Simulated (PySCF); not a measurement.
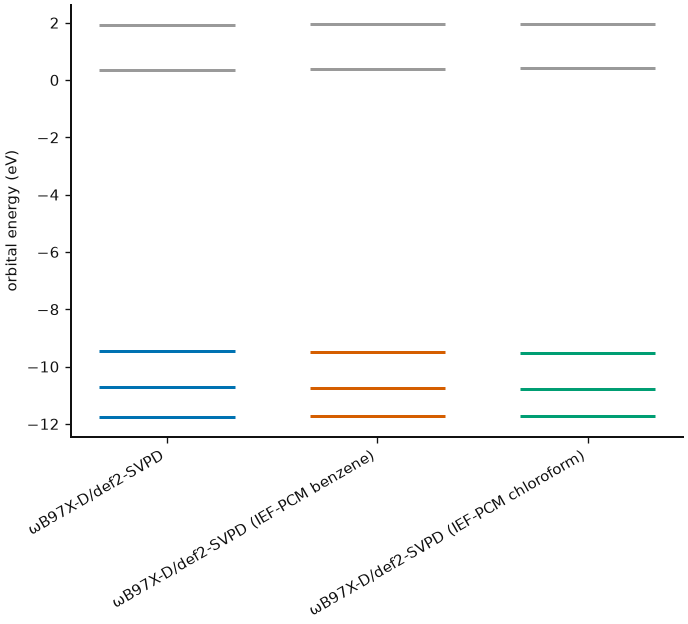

Frontier orbital energies of C₃H₅NO, SMILES C=NC(C)=O at one geometry, PySCF 2.14.0, at a PBE0-D3(BJ)/def2-SVP geometry (no frequency check). Empty levels are grey, levels within 0.1 eV stand side by side; all columns show the same few orbitals around the gap.

How do the frontier levels move from column to column?

Answer. The separation grows from 9.78 eV (ωB97X-D/def2-SVPD) to 9.96 eV (ωB97X-D/def2-SVPD (IEF-PCM chloroform)).

```csv
level,HOMO (eV),LUMO (eV),separation (eV)
ωB97X-D/def2-SVPD,−9.44,0.34,9.78
ωB97X-D/def2-SVPD (IEF-PCM benzene),−9.50,0.40,9.90
ωB97X-D/def2-SVPD (IEF-PCM chloroform),−9.54,0.42,9.96
```

Limits of at least one run: empty levels above zero depend strongly on the basis; one conformer of a flexible molecule.

Run times: 3 timed runs behind this (TDDFT wB97X-D/def2-SVPD; inputs of 10 atoms) needed 13 to 16 s of wall time each, on one thread of Arm Neoverse V1. The hosts were shared, so the times are rough.
